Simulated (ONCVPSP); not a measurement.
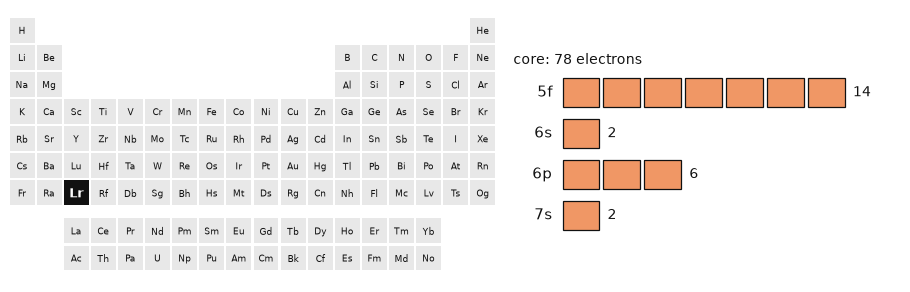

**Figure 1.** Left, the place of lawrencium in the periodic table; right, the valence shells of the reference configuration: a box for each of the 2l + 1 orbitals, shaded by the share of the shell that is filled, with the electron count at the right.

**Pseudopotential generation for Lr (part 1 of 2)**

System: lawrencium (Lr, Z = 103), core [Xe] 4f14 5d10, reference valence 5f14 6s2 6p6 7s2 (an ion of charge +1), valence charge 25.
Method: ONCV potential, LDA (Perdew-Wang 92), fully relativistic, made with ONCVPSP 4.0.1.

**The input**
```
# ATOM AND REFERENCE CONFIGURATION
# atsym  z   nc   nv     iexc    psfile
  Lr 103.00   13    4  -001012      upf
#
#   n    l    f
    1    0    2.00
    2    0    2.00
    2    1    6.00
    3    0    2.00
    3    1    6.00
    3    2   10.00
    4    0    2.00
    4    1    6.00
    4    2   10.00
    4    3   14.00
    5    0    2.00
    5    1    6.00
    5    2   10.00
    5    3   14.00
    6    0    2.00
    6    1    6.00
    7    0    2.00
#
# PSEUDOPOTENTIAL AND OPTIMIZATION
# lmax
    3
#
#   l,   rc,      ep,       ncon, nbas, qcut
    0    2.10    0.00    4    8    5.90
    1    2.15    0.00    4    9    6.20
    2    2.10    0.26    4    7    4.20
    3    1.30    0.00    3    8   12.40
#
# LOCAL POTENTIAL
# lloc, lpopt,  rc(5),   dvloc0
    4    5    1.25    0.00
#
# VANDERBILT-KLEINMAN-BYLANDER PROJECTORs
# l, nproj, debl
    0    2    0.80
    1    3    0.90
    2    2    1.30
    3    3    3.00
#
# MODEL CORE CHARGE
# icmod, fcfact, rcfact
    3    5.50    1.50
#
# LOG DERIVATIVE ANALYSIS
# epsh1, epsh2, depsh
   -4.00    5.00    0.02
#
# OUTPUT GRID
# rlmax, drl
    6.00    0.01
#
# TEST CONFIGURATIONS
# ncnf
    4
# nvcnf
#   n    l    f
    5
    5    3   14.00
    6    0    2.00
    6    1    6.00
    7    0    2.00
    7    1    1.00
#
    4
    5    3   14.00
    6    0    2.00
    6    1    6.00
    7    0    1.00
#
    4
    5    3   14.00
    6    0    2.00
    6    1    6.00
    7    0    0.00
#
    5
    5    3   14.00
    6    0    2.00
    6    1    5.00
    7    0    2.00
    7    1    1.00
#
```

Launched with:
```bash
oncvpspr.x < Lr.dat > Lr.out
```

**Output (extracts)**
```
ONCVPSP  (Optimized Norm-Conservinng Vanderbilt PSeudopotential)
relativistic version 4.0.1

#   n    l    f        energy (Ha)
    1    0    2.00    -5.6500158D+03
    2    0    2.00    -1.1039807D+03
    2    1    6.00    -8.1626628D+02    -1.0675966D+03
    3    0    2.00    -2.8840635D+02
    3    1    6.00    -2.1241062D+02    -2.7202104D+02
    3    2   10.00    -1.7680321D+02    -1.8795087D+02
    4    0    2.00    -7.8261285D+01
    4    1    6.00    -5.4273181D+01    -7.0679104D+01
    4    2   10.00    -3.9855561D+01    -4.2705551D+01
    4    3   14.00    -2.3792032D+01    -2.4597782D+01
    5    0    2.00    -1.8553462D+01
    5    1    6.00    -1.0990871D+01    -1.5377115D+01
    5    2   10.00    -5.8112153D+00    -6.4506232D+00
    5    3   14.00    -6.7760823D-01    -7.7536501D-01
    6    0    2.00    -2.8984503D+00
    6    1    6.00    -1.2507413D+00    -1.9344882D+00
    7    0    2.00    -4.3247927D-01

Reference configufation results
  iterations    36
  all-electron total energy (Ha)   -3.77669218D+04

Begin loop to  construct optimized pseudo wave functions
and semi-local pseudopoentials for all angular momenta

Calculating optimized projector #   1

 for l=   0

    Fraction of norm inside rc  0.981288
    Optimizing pswf for qcut=   5.90 a_B^-1,  ecut=  17.42 Ha
    Residual kinetic energy error=  2.66D-06 Ha

    Energy error per electron        Cutoff
         Ha          eV             Ha
         0.01000     0.27211        7.72
         0.00100     0.02721       11.71
         0.00010     0.00272       14.17
         0.00001     0.00027       16.45

Calculating optimized projector #   2

 for l=   0

    Fraction of norm inside rc  0.129915
    Optimizing pswf for qcut=   5.90 a_B^-1,  ecut=  17.42 Ha
    Residual kinetic energy error=  9.34D-06 Ha

    Energy error per electron        Cutoff
         Ha          eV             Ha
         0.01000     0.27211        6.37
         0.00100     0.02721       11.88
         0.00010     0.00272       14.85
         0.00001     0.00027       17.56

WARNING wellstate: negative energy specified for n= 7 l=  1
WARNING scattering state with energy  0.25000000
WARNING will be used for the first projector

   Wellstate for l =  1  n =  8 kap= -2
     eigenvalue =   0.2500
     asymptotic potential =   0.7500
     half-point radius =  7.4461

   Wellstate for l =  1  n =  9 kap= -2
     eigenvalue =   1.1500
     asymptotic potential =   1.6500
     half-point radius =  6.0384

Calculating optimized projector #   1

 for l=   1

    Fraction of norm inside rc  0.859103
    Optimizing pswf for qcut=   6.19 a_B^-1,  ecut=  19.16 Ha
    Residual kinetic energy error=  1.82D-06 Ha

    Energy error per electron        Cutoff
         Ha          eV             Ha
         0.01000     0.27211        5.21
         0.00100     0.02721       12.03
         0.00010     0.00272       15.26
         0.00001     0.00027       17.39

Calculating optimized projector #   2

 for l=   1

    Fraction of norm inside rc  0.050001
    Optimizing pswf for qcut=   6.19 a_B^-1,  ecut=  19.16 Ha
    Residual kinetic energy error=  1.96D-06 Ha

    Energy error per electron        Cutoff
         Ha          eV             Ha
         0.01000     0.27211        4.17
         0.00100     0.02721       10.34
         0.00010     0.00272       14.66
         0.00001     0.00027       17.36

Calculating optimized projector #   3

 for l=   1

    Fraction of norm inside rc  0.065715
    Optimizing pswf for qcut=   6.19 a_B^-1,  ecut=  19.16 Ha
    Residual kinetic energy error=  6.80D-06 Ha

    Energy error per electron        Cutoff
         Ha          eV             Ha
         0.01000     0.27211        4.99
         0.00100     0.02721       12.48
         0.00010     0.00272       16.05
         0.00001     0.00027       19.13

   Wellstate for l =  1  n =  8 kap=  1
     eigenvalue =  -1.0345

   Wellstate for l =  1  n =  9 kap=  1
     eigenvalue =   1.0854

Calculating optimized projector #   1

 for l=   1

    Fraction of norm inside rc  0.958070
    Optimizing pswf for qcut=   6.19 a_B^-1,  ecut=  19.16 Ha
    Residual kinetic energy error=  2.09D-07 Ha

    Energy error per electron        Cutoff
         Ha          eV             Ha
         0.01000     0.27211        8.12
         0.00100     0.02721       10.36
         0.00010     0.00272       12.19
         0.00001     0.00027       13.55

Calculating optimized projector #   2

 for l=   1

    Fraction of norm inside rc  0.065857
    Optimizing pswf for qcut=   6.19 a_B^-1,  ecut=  19.16 Ha
    Residual kinetic energy error=  1.94D-06 Ha

    Energy error per electron        Cutoff
         Ha          eV             Ha
         0.01000     0.27211        6.13
         0.00100     0.02721        8.31
         0.00010     0.00272       10.13
         0.00001     0.00027       16.17

Calculating optimized projector #   3

 for l=   1

    Fraction of norm inside rc  0.091671
    Optimizing pswf for qcut=   6.19 a_B^-1,  ecut=  19.16 Ha
    Residual kinetic energy error=  6.44D-06 Ha

    Energy error per electron        Cutoff
         Ha          eV             Ha
         0.01000     0.27211        6.73
         0.00100     0.02721        8.84
         0.00010     0.00272       13.60
         0.00001     0.00027       18.71

WARNING wellstate: moderately localized bound state found for n= 6 l=  2
WARNING scattering state with energy  0.05000000
WARNING will be used for the first projector

   Wellstate for l =  2  n =  7 kap= -3
     eigenvalue =   0.0500
     asymptotic potential =   0.5500
     half-point radius =  8.7627

   Wellstate for l =  2  n =  8 kap= -3
     eigenvalue =   1.3500
     asymptotic potential =   1.8500
     half-point radius =  4.7278

Calculating optimized projector #   1

 for l=   2

    Fraction of norm inside rc  0.117272
    Optimizing pswf for qcut=   4.19 a_B^-1,  ecut=   8.79 Ha
    Residual kinetic energy error=  4.04D-05 Ha

    Energy error per electron        Cutoff
         Ha          eV             Ha
         0.01000     0.27211        4.53
         0.00100     0.02721        6.45
         0.00010     0.00272        8.21
         0.00001     0.00027       18.72

Calculating optimized projector #   2

 for l=   2

    Fraction of norm inside rc  0.110601
    Optimizing pswf for qcut=   4.19 a_B^-1,  ecut=   8.79 Ha
    Residual kinetic energy error=  3.00D-04 Ha

    Energy error per electron        Cutoff
         Ha          eV             Ha
         0.01000     0.27211        5.93
         0.00100     0.02721        7.81
         0.00010     0.00272       12.90
         0.00001     0.00027       26.18

   Wellstate for l =  2  n =  6 kap=  2
     eigenvalue =   0.2600

   Wellstate for l =  2  n =  8 kap=  2
     eigenvalue =   0.9762

Calculating optimized projector #   1

 for l=   2

    Fraction of norm inside rc  0.413695
    Optimizing pswf for qcut=   4.19 a_B^-1,  ecut=   8.79 Ha
    Residual kinetic energy error=  2.61D-04 Ha

    Energy error per electron        Cutoff
         Ha          eV             Ha
         0.01000     0.27211        5.79
         0.00100     0.02721        7.77
         0.00010     0.00272        9.74
         0.00001     0.00027       17.38

Calculating optimized projector #   2

 for l=   2

    Fraction of norm inside rc  0.108271
    Optimizing pswf for qcut=   4.19 a_B^-1,  ecut=   8.79 Ha
    Residual kinetic energy error=  8.12D-04 Ha

    Energy error per electron        Cutoff
         Ha          eV             Ha
         0.01000     0.27211        6.50
         0.00100     0.02721        8.64
         0.00010     0.00272       14.07
         0.00001     0.00027       30.99

   Wellstate for l =  3  n =  7 kap= -4
     eigenvalue =   2.3224
     asymptotic potential =   2.8224
     half-point radius =  3.2578

   Wellstate for l =  3  n =  8 kap= -4
     eigenvalue =   5.3224
     asymptotic potential =   5.8224
     half-point radius =  2.9356

Calculating optimized projector #   1

 for l=   3

    Fraction of norm inside rc  0.790111
    Optimizing pswf for qcut=  12.41 a_B^-1,  ecut=  77.04 Ha
    Residual kinetic energy error=  7.71D-06 Ha

    Energy error per electron        Cutoff
         Ha          eV             Ha
         0.01000     0.27211       55.24
         0.00100     0.02721       63.54
         0.00010     0.00272       69.94
         0.00001     0.00027       76.93

Calculating optimized projector #   2

 for l=   3

    Fraction of norm inside rc  0.050162
    Optimizing pswf for qcut=  12.41 a_B^-1,  ecut=  77.04 Ha
    Residual kinetic energy error=  6.73D-06 Ha

    Energy error per electron        Cutoff
         Ha          eV             Ha
         0.01000     0.27211       50.02
         0.00100     0.02721       61.20
         0.00010     0.00272       68.96
         0.00001     0.00027       76.22

Calculating optimized projector #   3

 for l=   3

    Fraction of norm inside rc  0.059285
    Optimizing pswf for qcut=  12.41 a_B^-1,  ecut=  77.04 Ha
    Residual kinetic energy error=  3.40D-05 Ha

    Energy error per electron        Cutoff
         Ha          eV             Ha
         0.01000     0.27211       55.17
         0.00100     0.02721       65.75
         0.00010     0.00272       73.84
         0.00001     0.00027       92.62

   Wellstate for l =  3  n =  7 kap=  3
     eigenvalue =   2.2246

   Wellstate for l =  3  n =  8 kap=  3
     eigenvalue =   5.3103

Calculating optimized projector #   1

 for l=   3

    Fraction of norm inside rc  0.813690
    Optimizing pswf for qcut=  12.41 a_B^-1,  ecut=  77.04 Ha
    Residual kinetic energy error=  9.10D-06 Ha

    Energy error per electron        Cutoff
         Ha          eV             Ha
         0.01000     0.27211       55.78
         0.00100     0.02721       64.02
         0.00010     0.00272       70.36
         0.00001     0.00027       77.45

Calculating optimized projector #   2

 for l=   3

    Fraction of norm inside rc  0.049899
    Optimizing pswf for qcut=  12.41 a_B^-1,  ecut=  77.04 Ha
    Residual kinetic energy error=  8.00D-06 Ha

    Energy error per electron        Cutoff
         Ha          eV             Ha
         0.01000     0.27211       50.60
         0.00100     0.02721       61.66
         0.00010     0.00272       69.42
         0.00001     0.00027       76.74

Calculating optimized projector #   3

 for l=   3

    Fraction of norm inside rc  0.061479
    Optimizing pswf for qcut=  12.41 a_B^-1,  ecut=  77.04 Ha
    Residual kinetic energy error=  4.02D-05 Ha

    Energy error per electron        Cutoff
         Ha          eV             Ha
         0.01000     0.27211       55.77
         0.00100     0.02721       66.13
         0.00010     0.00272       74.33
         0.00001     0.00027       95.01

Construct Vanderbilt / Kleinmman-Bylander projectors

B matrix Hermiticity error, ll=  0  kap= -1
   1   2    3.8532D-04

  Orthonormal projector coefficients  1.2673E+01  1.7894E+00

B matrix Hermiticity error, ll=  1  kap= -2
   1   2   -1.3162D-04
   1   3    2.2706D-04
   2   3    3.1713D-05

  Orthonormal projector coefficients  1.2876E+01  2.7248E+00  3.8407E-01

B matrix Hermiticity error, ll=  1  kap=  1
   1   2   -2.2478D-04
   1   3    3.4980D-04
   2   3    3.4804D-05

  Orthonormal projector coefficients  1.1402E+01  2.5587E+00  3.6392E-01

B matrix Hermiticity error, ll=  2  kap= -3
   1   2    5.9193D-05

  Orthonormal projector coefficients  6.6594E+00  6.6351E-01

B matrix Hermiticity error, ll=  2  kap=  2
   1   2   -1.2812D-04

  Orthonormal projector coefficients  6.6673E+00  6.2671E-01

B matrix Hermiticity error, ll=  3  kap= -4
   1   2   -6.3720D-04
   1   3    1.1236D-03
   2   3    2.3413D-04

  Orthonormal projector coefficients -1.0532E+01 -5.3415E+00 -1.1693E+00

B matrix Hermiticity error, ll=  3  kap=  3
   1   2   -6.7040D-04
   1   3    1.1762D-03
   2   3    2.3754D-04

  Orthonormal projector coefficients -1.0953E+01 -5.6137E+00 -1.2456E+00

 Orthonormal scalar projector coefficients, l =  1
  1.2281E+01  2.7085E+00  3.8365E-01  5.6707E-02  9.1873E-04  1.0488E-04

 Orthonormal spin-orbit projector coefficients, l =  1
  1.9967E+00 -1.2299E+00  3.5724E-01 -3.6797E-02  2.0518E-02 -8.4220E-04

 Orthonormal scalar projector coefficients, l =  2
  6.6565E+00  6.4698E-01  7.3949E-03  4.3649E-04

 Orthonormal spin-orbit projector coefficients, l =  2
 -1.7864E-01  1.4372E-01  5.1146E-02 -4.7047E-03

 Orthonormal scalar projector coefficients, l =  3
 -1.0713E+01 -5.4582E+00 -1.2020E+00 -3.9819E-05 -4.9046E-06 -5.1515E-07

 Orthonormal spin-orbit projector coefficients, l =  3
  1.2355E-01  7.6075E-02  2.1313E-02 -8.9039E-04 -1.3134E-04 -1.1179E-05

Model core correction analysis
  based on d2Exc/dn_idn_j

d2excae - all-electron derivatives

   -1.325469D-02   -1.128948D-02   -8.107310D-03   -1.587188D-03
   -1.128945D-02   -1.562068D-02   -1.242460D-02   -1.500722D-03
   -8.107282D-03   -1.242460D-02   -1.351862D-02   -4.056119D-03
   -1.587065D-03   -1.500692D-03   -4.055656D-03   -2.420078D-02

d2excps - pseudofunction derivatives with no core correction

   -2.676376D-02   -2.229219D-02   -1.479256D-02   -2.659120D-03
   -2.229219D-02   -2.377156D-02   -1.670167D-02   -2.463067D-03
   -1.479254D-02   -1.670166D-02   -1.842919D-02   -5.340867D-03
   -2.658918D-03   -2.463100D-03   -5.340053D-03   -2.749065D-02

rms 2nd derivative error    6.419751E-03

rmatch, rhocmatch    0.7948   36.7281

Teter function model core charge with specified parameters

d2excps - pseudofunction derivatives with core correction

   -1.578414D-02   -1.374494D-02   -1.061474D-02   -1.953437D-03
   -1.374493D-02   -1.430749D-02   -1.276136D-02   -1.677133D-03
   -1.061467D-02   -1.276128D-02   -1.587252D-02   -5.092893D-03
   -1.953217D-03   -1.677059D-03   -5.092078D-03   -2.741069D-02

rms 2nd derivative error    1.790707E-03

Pseudoatom total energy -229.796864

Diagnostic tests using Vanderbilt-Kleinman-Bylander pseudopotentials
  relativistic with J = L +/- 1/2 projectors

   l  kap   rcore       rmatch      e in        delta e    norm test   slope test

   0  -1   2.1074192   2.1714051  -2.8984503   0.0000005   1.0001875   1.0001699
   0  -1   2.1074192   2.1714051  -0.4324793   0.0000022   1.0000162   1.0000060

   1  -2   2.1584543   2.2239897  -1.2507413  -0.0000014   1.0001283   1.0001372
   1   1   2.1584543   2.2239897  -1.9344882   0.0000014   1.0001942   1.0001881
   1  -2   2.1584543   2.2239897   0.2500000   0.0000095   1.0002869   1.0002869
   1   1   2.1584543   2.2239897   0.1853832   0.0000146   1.0002269   1.0002269
   1  -2   2.1584543   2.2239897   1.1500000   0.0000281   1.0002770   1.0002770
   1   1   2.1584543   2.2239897   1.0691351   0.0000247   1.0002360   1.0002360

   2  -3   2.1074192   2.1714051   0.0500000   0.0000027   1.0001265   1.0001265
   2   2   2.1074192   2.1714051  -0.3238305   0.0000035   1.0001008   1.0001008
   2  -3   2.1074192   2.1714051   1.3500000   0.0000021   1.0002992   1.0002992
   2   2   2.1074192   2.1714051   1.3256909   0.0000043   1.0003085   1.0003085

   3  -4   1.3059077   1.3455579  -0.6776082  -0.0000914   1.0002993   1.0002933
   3   3   1.3059077   1.3455579  -0.7753650  -0.0000559   1.0003384   1.0002384
   3  -4   1.3059077   1.3455579   2.3223918   0.0000334   1.0007199   1.0007199
   3   3   1.3059077   1.3455579   2.3102797   0.0000538   1.0007171   1.0007171
   3  -4   1.3059077   1.3455579   5.3223918   0.0001875   1.0006873   1.0006873
   3   3   1.3059077   1.3455579   5.3094424   0.0002091   1.0006825   1.0006825

Diagnostic tests using Vanderbilt-Kleinman-Bylander pseudopotentials
  relativistic with scalar and spin-orbit non-local projectors

   l  kap   rcore       rmatch      e in        delta e    norm test   slope test

   0  -1   2.1074192   2.1714051  -2.8984503   0.0000005   1.0001875   1.0001699
   0  -1   2.1074192   2.1714051  -0.4324793   0.0000022   1.0000162   1.0000060

   1  -2   2.1584543   2.2239897  -1.2507413  -0.0000103   1.0001243   1.0001256
   1   1   2.1584543   2.2239897  -1.9344882  -0.0001157   1.0000673   1.0000135
   1  -2   2.1584543   2.2239897   0.2500000   0.0000088   1.0002880   1.0002880
   1   1   2.1584543   2.2239897   0.1853832  -0.0002108   1.0002973   1.0002973
   1  -2   2.1584543   2.2239897   1.1500000   0.0000256   1.0002772   1.0002772
   1   1   2.1584543   2.2239897   1.0691351  -0.0002969   1.0002760   1.0002760

   2  -3   2.1074192   2.1714051   0.0500000  -0.0000740   1.0001165   1.0001165
   2   2   2.1074192   2.1714051  -0.3238305  -0.0000743   1.0000930   1.0000930
   2  -3   2.1074192   2.1714051   1.3500000  -0.0000267   1.0002766   1.0002766
   2   2   2.1074192   2.1714051   1.3256909  -0.0000136   1.0002881   1.0002881

   3  -4   1.3059077   1.3455579  -0.6776082  -0.0000902   1.0002995   1.0002944
   3   3   1.3059077   1.3455579  -0.7753650  -0.0000548   1.0003386   1.0002393
   3  -4   1.3059077   1.3455579   2.3223918   0.0000335   1.0007198   1.0007198
   3   3   1.3059077   1.3455579   2.3102797   0.0000539   1.0007170   1.0007170
   3  -4   1.3059077   1.3455579   5.3223918   0.0001889   1.0006872   1.0006872
   3   3   1.3059077   1.3455579   5.3094424   0.0002103   1.0006823   1.0006823

Ghost test for J = L + 1/2

 Testing for bound ghosts
   n   l    E NL Schr. Eq   E Basis Diag.   E Cutoff

   1   0       -2.898450       -2.898449     59.80
       0                       -1.006052     59.80  WARNING - GHOST(-)
   2   0       -0.432477       -0.422897     59.80

   2   1       -1.250743       -1.250738    107.85

   3   2       -0.294552       -0.287646     57.91

   4   3       -0.677700       -0.676284    289.74

 Testing for highly-localized positive-energy ghosts
       l    <radius>/rc     E Basis Diag.   E Cutoff

       1        0.355771        6.811562    107.85  WARNING - GHOST(+)
```

(Continued in part 2.) Outcome of the run: generated, with a ghost state.

Cost: the ONCVPSP run behind this took 16 s of wall time on one thread (processor not recorded).
